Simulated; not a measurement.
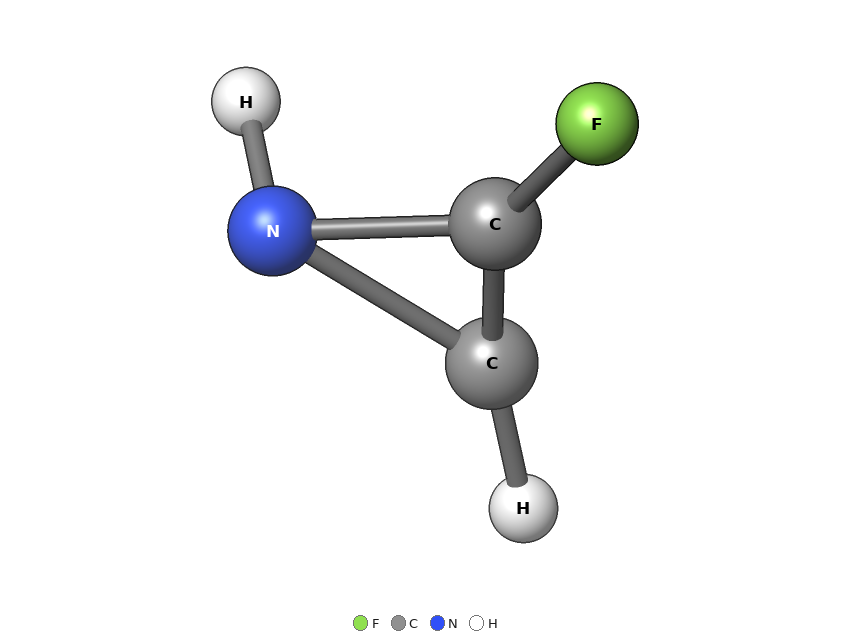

The structure as it stands in the input.

The calculation was set up as follows.

```yaml
crystal:
  periodic: [false, false, false]
  atoms:
    - {symbol: F, position_ang: [-0.199784, -1.641975, 1.023209]}
    - {symbol: C, position_ang: [-0.052386, -0.592945, 0.279412]}
    - {symbol: C, position_ang: [0.550082, 0.044624, -0.635081]}
    - {symbol: N, position_ang: [-0.804661, 0.577914, 0.061877]}
    - {symbol: H, position_ang: [1.089289, 0.266007, -1.532175]}
    - {symbol: H, position_ang: [-0.540539, 1.282273, 0.756658]}
basis:
  gaussian: {orbitals: def2-SVP}
hamiltonian: {xc: {name: revPBE}, dispersion: d3bjatm}
md: {timestep: 0.5 fs, n_steps: 30, ensemble: nvt_langevin, temperature: 300, initial_velocities: maxwell_boltzmann, friction: 0.01, seed: 153}
```

Command:

```sh
dft run in.yaml --threads 2 --pin off --events-out ev --progress --plain --max-ram 4352MiB
```

Result (its end):

```
mean field -6302.65960867 eV, -231.6184685225 hartree, gradient 1.9e-5 eV, S^2 0.000000; 1 other end points of the search recorded, 0 dependent functions left out
the calculation of the forces begins
reference -6302.65963585 eV, -231.6184695213 hartree; 15, 15 occupied and 51, 51 virtual orbitals, 752 factors
md step    30: t =    15.00 fs  T =   222.2 K  F+E_penalty+E_count = -6302.87737472 eV  E_kin = 0.172317 eV  (49 SCF iters)
Total energy: -6302.87740190 eV, -231.6264722760 hartree
Atom 0 at    -0.193742    -1.730760     1.010185 Å, force     0.300719     1.624327    -1.256285 eV/Å
Atom 1 at    -0.049402    -0.599387     0.249083 Å, force    -0.721513    -0.612634     0.925843 eV/Å
Atom 2 at     0.578677     0.115667    -0.643621 Å, force    -0.027416    -0.303197    -0.383010 eV/Å
Atom 3 at    -0.828136     0.595567     0.089773 Å, force     0.413163    -0.766867     0.557265 eV/Å
Atom 4 at     0.872443     0.257312    -1.698352 Å, force     0.059165    -0.001545     0.440059 eV/Å
Atom 5 at    -0.559362     1.235225     0.874035 Å, force    -0.024119     0.059916    -0.283870 eV/Å
Dipole moment:     0.231036     0.066152    -0.013887 e Å
```

The calculation finished and met its thresholds.

Run time: the run behind this (6 atoms in its input) took 17 s of wall time on 2 threads of Arm Neoverse V2. The host was shared, so the time is rough. The program was a development build.
